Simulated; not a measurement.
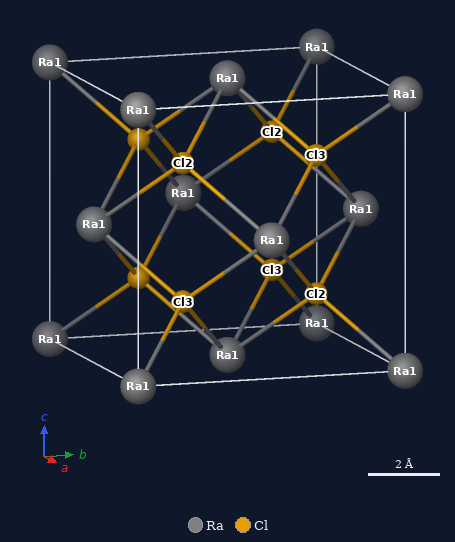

**Figure 1.** The structure as given in the input (ball-and-stick view of the cell 4 times as large as that of the calculation, set on its symmetry axes, seen slightly off an axis; atoms are numbered from 1 in the order of the input).

**Single-point calculation, with input and output: RaCl2**

- system: RaCl2 (Fm-3m, 3 atoms in the cell)
- method: DFT PBEsol, scalar-relativistic, plane waves, PAW, no spin polarisation

The structure was built on a prototype by a generator; it need not be a known phase. Figures and captions count atoms from 1; the log counts them from 0 in places.

## Input file
```yaml
crystal:
  lattice:
    - [0.0, 4.0035261217, 4.0035261217]
    - [4.0035261217, 0.0, 4.0035261217]
    - [4.0035261217, 4.0035261217, 0.0]
  atoms:
    - { symbol: Ra, position: [0.0, 0.0, 0.0] }
    - { symbol: Cl, position: [0.25, 0.25, 0.25] }
    - { symbol: Cl, position: [0.75, 0.75, 0.75] }
basis:
  ecutwfc: 600
  ecutrho_ratio: 5
kpoints:
  mp_grid: { grid: [4, 4, 4] }
hamiltonian:
  xc: pbesol
scf:
  occupations: { method: gaussian, width: 0.1 }
output:
  forces: true
  stress: true
  eigenvalues: true
```

Hardware: 2 threads of Arm Neoverse V1, 24 GiB of memory available, shared host.

Launch command:
```bash
dft run input.yaml --threads 2 --pin off --max-ram 5632MiB --backend cpu --events-out ev --progress --plain --runs-dir out
```

## The program's output
```
Engine: dft, aarch64-unknown-linux-gnu
Pseudopotentials: kind: paw
Pseudopotential: Ra, paw, valence charge 20, recommended cutoff 540 eV (normal), Ra.paw
Pseudopotential: Cl, paw, valence charge 7, recommended cutoff 420 eV (normal), Cl.paw
Functional definition: PBEsol
  exchange = pbesol_x
  correlation = pbesol_c
Crystal: 3 atoms, lattice volume = 128.339 Å³
Basis set: ecut = 600 eV, 4279 PW (Γ), exchange–correlation on 108×108×108 points (8 copies of the dense FFT grid, shifted against one another)
Bands: 21, of which v1, the nominal top of the filled ones, is band 17 counted from 1 (16 counted from 0)
Symmetry: 48 space group operations
Space group: Fm-3m (ITA 225), of the structure as read, at distance tolerance 5.0e-5 Å
k-points: 8 of 64
Non-local potential: Ra, projectors of the file, l = 0: 3, l = 1: 3, l = 2: 3, l = 3: 3
Non-local potential: Cl, projectors of the file, l = 0: 2, l = 1: 2, l = 2: 2
PAW form: soft (Blöchl's): semilocal exchange-correlation on the pseudo side does not see the compensation charge
PAW frozen core: Ra, regenerated for the run's functional, and the local potential with it (the file was generated under x = pbe(κ = 0.804, μ = 0.2195149727645171), c = pbe(β = 0.06672455060314922))
PAW frozen core: Cl, regenerated for the run's functional, and the local potential with it (the file was generated under x = pbe(κ = 0.804, μ = 0.2195149727645171), c = pbe(β = 0.06672455060314922))
PAW one-centre angular grid: Ra, 590 points (default); XC on 64 Gauss nodes
PAW one-centre angular grid: Cl, 110 points (default); XC on 64 Gauss nodes
Initial density: superposition of atomic densities (chi_scale 0.1, normalization cell, long waves kept (reshape's long-wave potential 0.00 eV rms))
Initial wavefunctions: pseudopotential atomic-orbital guess
Functional: x = pbesol(κ = 0.804, μ = 0.12345679012345678), c = pbesol(β = 0.046)
SCF iter   1: F=—  HF=-17316.748091 eV  |F-HF|=—  |Δ(HF+E_count)|=         —  Δρ=4.89e-2  dr2=6.62e0  ethr=3.10e-3  ⟨swp⟩=9.4  Hψ=1091  notcnv=0
preconditioner: auto → none  [insulator: Δε(μ)=2.830 eV  Ē_g=10.694 eV  σ=0.100 eV  W_gap=1.00  n_scr=14 (ndim 8)  ℏωp=15.4 eV  f_vac=0.093  D(μ)=0.00/eV (n_scr^D=0)  ε∞_Penn≈3.1]
SCF iter   2: F=—  HF=-17314.319237 eV  |F-HF|=—  |Δ(HF+E_count)|=    2.43e0  Δρ=1.83e-2  dr2=6.47e-1  ethr=3.10e-3  ⟨swp⟩=4.9  Hψ=521  notcnv=0
SCF iter   3: F=—  HF=-17314.138203 eV  |F-HF|=—  |Δ(HF+E_count)|=   1.81e-1  Δρ=5.58e-3  dr2=3.84e-2  ethr=1.90e-3  ⟨swp⟩=2.6  Hψ=290  notcnv=0
SCF iter   4: F=—  HF=-17314.146506 eV  |F-HF|=—  |Δ(HF+E_count)|=   8.30e-3  Δρ=1.66e-3  dr2=2.72e-3  ethr=1.13e-4  ⟨swp⟩=2.9  Hψ=316  notcnv=0
SCF iter   5: F=—  HF=-17314.149708 eV  |F-HF|=—  |Δ(HF+E_count)|=   3.20e-3  Δρ=2.78e-4  dr2=7.29e-5  ethr=7.99e-6  ⟨swp⟩=2.0  Hψ=281  notcnv=0
SCF iter   6: F=—  HF=-17314.149706 eV  |F-HF|=—  |Δ(HF+E_count)|=   2.10e-6  Δρ=4.99e-5  dr2=1.05e-6  ethr=2.14e-7  ⟨swp⟩=2.0  Hψ=240  notcnv=0
SCF iter   7: F=-17314.149705 eV  HF=-17314.149705 eV  |F-HF|=1.51e-9  |Δ(HF+E_count)|=   4.34e-7  Δρ=6.56e-6  dr2=2.41e-8  ethr=2.94e-10  ⟨swp⟩=9.8  Hψ=1203  notcnv=0
SCF 1 converged in 7 iterations: F = -17314.149705 eV  dr2 = 2.41e-8
  greatest PAW one-centre occupation: 0.994 electrons in one spin orbital (limit 2), on the Ra atom at site 0 (counted from 0), in its partial waves of l = 2
```

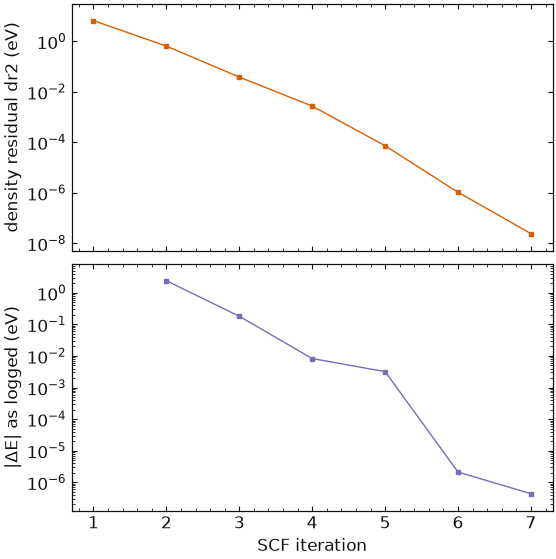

**Figure 2.** Convergence of the self-consistent field: density residual dr2 and size of the energy change against the SCF iteration. The residual falls at every step.

```
SCF converged after 7 iterations
Free energy (F): -17314.149705 eV
Harris-Foulkes:  -17314.149705 eV  (|F-HF|=1.51e-9)
Internal energy: -17314.149705 eV  (E = F + TS)
E sigma→0 (E₀):  -17314.149705 eV
Fermi energy:    3.983993 eV
--- Per-component energies (eV) ---
  E_band       = -719.488045
  E_kinetic    = 642.492411
  E_local      = -4149.003178  (includes V_loc(G=0)·N_el)
  E_nonlocal   = 545.337470
  E_hartree    = 1547.435263
  E_xc         = -804.436049
  E_vxc        = -436.398827  (∫ρ·V_xc dr)
  E_paw        = -12543.438968  (= ΣΔE_a)
  E_vpaw       = -416.784117  (= ΣTr[D̂ρ^β])
  E_aug_tail   = 0.000240  (compensation charges beyond the density's cutoff)
  E_ewald      = -2552.911973
  E_core_change = 0.375079  (= ΣΔE_core)
  E_smearing   = -0.000000  (= −TS)
  E_closure    = -0.000000  (closes the sum)
  Σ components = -17314.149705   (vs F -17314.149705, Δ=0.00e0)
--- Forces (eV/Å), atoms counted from 1 ---
  atom   1  Ra    -0.00000000     0.00000000    -0.00000000
  atom   2  Cl     0.00000000     0.00000000    -0.00000000
  atom   3  Cl    -0.00000000    -0.00000000     0.00000000
  max |Σ_I F_I| component: 2.31e-18 eV/Å
--- Stress (GPa, compression-positive) ---
       -4.182871      -0.000000       0.000000
       -0.000000      -4.182871      -0.000000
        0.000000       0.000000      -4.182871
  P = ⅓ Tr σ = -4.1829 GPa (-41.829 kbar)
--- Band table (eV; the first three rows and the last of 8) ---
  k-point 0: bands = ["-59.7210", "-59.7210", "-59.7167", "-59.7167", "-59.7167", "-25.6899", "-10.4984", "-10.2241", "-7.2958", "-7.2958", "-7.2958", "0.6618", "0.6618", "0.6618", "1.6950", "1.6950", "1.6950", "6.1871", "7.9788", "7.9788", "10.3028"]
  k-point 1: bands = ["-59.7210", "-59.7210", "-59.7167", "-59.7167", "-59.7167", "-25.6890", "-10.5001", "-10.2741", "-7.3069", "-7.3069", "-7.2351", "0.8056", "0.8056", "0.9350", "1.3349", "1.5686", "1.5686", "7.1189", "8.1894", "8.1894", "9.3542"]
  k-point 2: bands = ["-59.7210", "-59.7210", "-59.7167", "-59.7167", "-59.7167", "-25.6881", "-10.4604", "-10.3681", "-7.3178", "-7.3178", "-7.1674", "0.9999", "0.9999", "1.0122", "1.2436", "1.3991", "1.3991", "8.2841", "8.3928", "8.3928", "8.8807"]
  k-point 7: bands = ["-59.7210", "-59.7210", "-59.7167", "-59.7167", "-59.7167", "-25.6875", "-10.4306", "-10.4306", "-7.3489", "-7.2135", "-7.2135", "0.5003", "0.8522", "1.2927", "1.2927", "1.6463", "1.7307", "7.7904", "8.5181", "8.5181", "8.6496"]
```

## Results in brief

| quantity | value |
| --- | --- |
| outcome | converged |
| space group (tolerance 0.01 Å) | Fm-3m (225) |
| electrons treated | 34 |
| free energy | −17314.1497 eV |
| Fermi energy | 3.984 eV |
| gap on the k-point mesh | 4.41 eV |
| pressure | −4.18 GPa |
| largest force (length of the vector) | under 0.001 eV/Å |
| wall time | 2.1 s (CPU time 3.4 s) |
| peak memory | 0.6 GiB |

## Remarks

Spin–orbit coupling is left out, which matters for Ra.
